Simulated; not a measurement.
AlH2OF: several calculations on one system

## 1. Relaxation

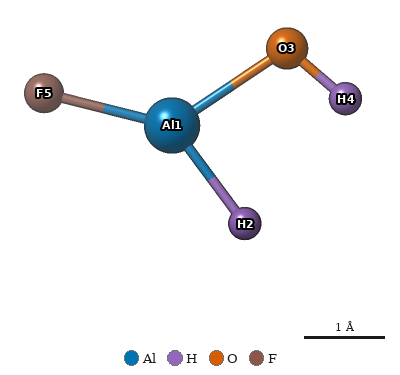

AlH$_{2}$OF, before the relaxation. The picture is a ball-and-stick view, seen at a tilt.

The run was meant to prepare an end point of a later path (reaction) calculation, from a guessed geometry; whether the relaxed structure still is that end point isn't judged here.

These are results of an electronic-structure code, RKS PBE-D4/def2-SVP, not measurements.

Input file:
```yaml
crystal:
  periodic: [false, false, false]
  atoms:
    - { symbol: Al, position_ang: [0.1844, -0.077177, 0.133828] }
    - { symbol: H, position_ang: [0.689369, -0.168071, 1.593608] }
    - { symbol: O, position_ang: [1.814849, -0.40315, -0.367335] }
    - { symbol: H, position_ang: [2.321645, -0.496537, 0.459124] }
    - { symbol: F, position_ang: [-1.207263, 0.193036, -0.736725] }
basis:
  gaussian: { orbitals: def2-SVP }
hamiltonian:
  xc: pbe
  dispersion: d4
relax:
  f_tol: 0.03
  max_steps: 50
output:
  orbitals: {}
```

Run as
```bash
dft run input.yaml --threads 1 --pin off --max-ram 2048MiB --backend cpu --events-out ev --progress --plain --runs-dir out
```

Question: What does the optimiser find from here?

Answer: Over 7 accepted moves (8 points after the start) the energy falls by 68.1 kJ/mol. The largest force component goes from 1.4 to 0.01 eV/Å. The line search rejected the trial step at point 4 of the run, counted from 0. The largest move after the best rigid fit is that of H2, 0.70 Å. Largest moves by element: H 0.70 Å, Al 0.22 Å, F 0.22 Å, O 0.08 Å. Some distances before and after: Al1–H2 1.547 → 1.584 Å, Al1–O3 1.737 → 1.708 Å, Al1–F5 1.664 → 1.673 Å, O3–H4 0.974 → 0.969 Å. Among the angles between lasting bonds that change: H2–Al1–O3 87.4° → 125.5°, H2–Al1–F5 140.9° → 118.8°, Al1–O3–H4 105.2° → 124.1°. The run took 12 s on 1 thread of Arm Neoverse V1 (shared host), peak memory 0.12 GiB.

The structure at the end:

```xyz
5

Al    0.3038   -0.0995    0.3216
H     0.0702   -0.0439    1.8870
O     1.7983   -0.3995   -0.4494
H     2.6298   -0.5608    0.0210
F    -0.9991    0.1518   -0.6976
```

After the run, drawn alike:

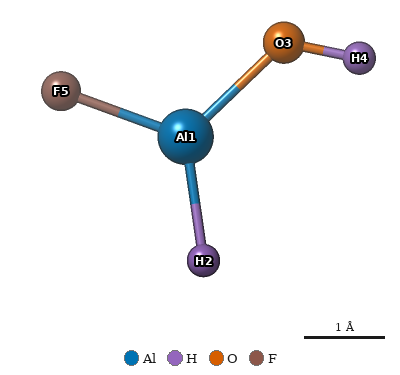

## 2. Relaxation

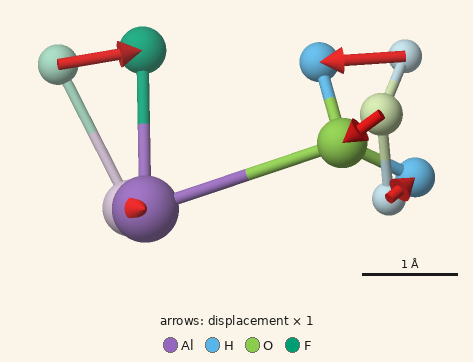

A relaxation of AlH2OF. The starting structure is drawn faded, the final one solid; red arrows show the displacements, at their true length. The two geometries are superimposed by the best rigid fit.

Style: ball-and-stick. Shown at a tilt.

The run was meant to prepare an end point of a later path (reaction) calculation, from a guessed geometry; whether the relaxed structure still is that end point isn't judged here.

All numbers below come from an electronic-structure code, RKS PBE-D4/def2-SVP. Set-up: no spin polarisation; force threshold 0.03 eV/Å; at most 50 steps.

What did the optimiser do to the structure, and how much energy did it gain?

Answer. After 12 geometry steps the energy has fallen by 0.361 eV. The largest force component goes from 0.58 to 0.0063 eV/Å. The largest moves after the best rigid fit, 0.91 Å, are those of H and F atoms. Largest moves by element: H 0.91 Å, F 0.91 Å, O 0.53 Å, Al 0.39 Å. Near-neighbour distances that change, for instance: Al–O 2.968 → 2.228 Å, Al–F 1.694 → 1.741 Å, H–O 0.991 → 0.978 Å, H–O 0.978 → 0.989 Å. New bonds form, among them: Al–O (2.97 → 2.23 Å). Bond angles that change, for instance: H–O–H 102.5° → 106.8°. Cost: 17 s on 1 thread of Arm Neoverse V1, on a shared host, peak memory 0.12 GiB.

Limits of the set-up: the start holds two separate molecules, 2.8 Å apart at their closest, whose relative position is a soft coordinate.

## 3. Path

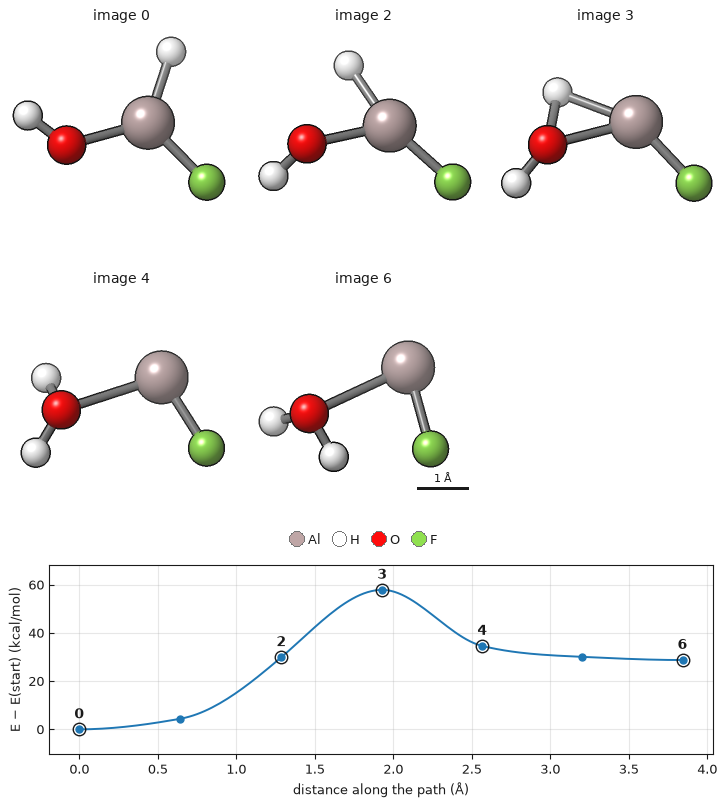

A search for the minimum-energy path of AlH$_{2}$OF by the nudged elastic band. Images are numbered from 0 (start) to 6 (end). A ball-and-stick model, seen at a tilt.

Theory: RKS PBE-D4/def2-SVP. Settings: 5 movable images; climbing image; force threshold 0.03 eV/Å; iteration limit 60; starting path through a guess of the saddle point.

What happens along the path, and what is the barrier?

Answer. The energy climbs by 57.9 kcal/mol to image 3 and then falls by 29.1 kcal/mol, so the end point sits at +28.8 kcal/mol. A hydrogen atom shifts from one atom to another. Breaking: Al–H (1.58 → 2.86 Å). Forming: H–O (2.93 → 0.98 Å). The band is converged. At the top, the vibrational analysis gives one imaginary mode (1260i cm⁻¹), as a transition state must have.

The run took 91 s on 1 thread of Arm Neoverse V1, with other jobs on the host, peak memory 0.088 GiB.
